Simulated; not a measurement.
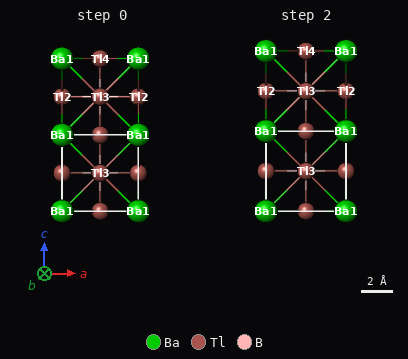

The structure of solid BaTl$_{3}$B (built on the cubic perovskite type) (coarse preliminary run) before (left) and after (right) a relaxation, at one scale.

The picture is a ball-and-stick view of the cell of the calculation, repeated 1 × 1 × 2 with one cell outlined, seen along the b axis.

Case: cubic perovskite type (Pm-3m, No. 221).

Theory: DFT PBE, scalar-relativistic, plane waves, PAW. Set-up: plane-wave cutoff 420 eV; k-point mesh 4 × 4 × 4; occupations gaussian; smearing width 0.1 eV; no spin polarisation; cell and atoms relaxed; force threshold 0.04 eV/Å; at most 70 steps.

**Describe what moved and what it gained.**

No atom moves by more than 0.005 Å relative to the cell. Cell: a = b = c 4.994 → 5.240 Å (+4.9 %). Volume +15.5 %. Among the contacts that change: Ba–Tl 3.531 → 3.705 Å, B–Tl 2.497 → 2.620 Å. The space group stays Pm-3m (No. 221). After 1 accepted move (2 points after the start) the energy has fallen by 0.316 eV per cell of the calculation. All forces vanish by symmetry, so only the cell relaxes. Pressure: 5.90 GPa at the start and 0.20 GPa at the end. The SCF was repeated once at an unchanged geometry on a basis and grid sized afresh for the cell, which shifted the energy by 5.4 meV per cell of the calculation at most. Cost: 8 s on 1 thread of Arm Neoverse V2, with other jobs on the host, peak memory 0.39 GiB.
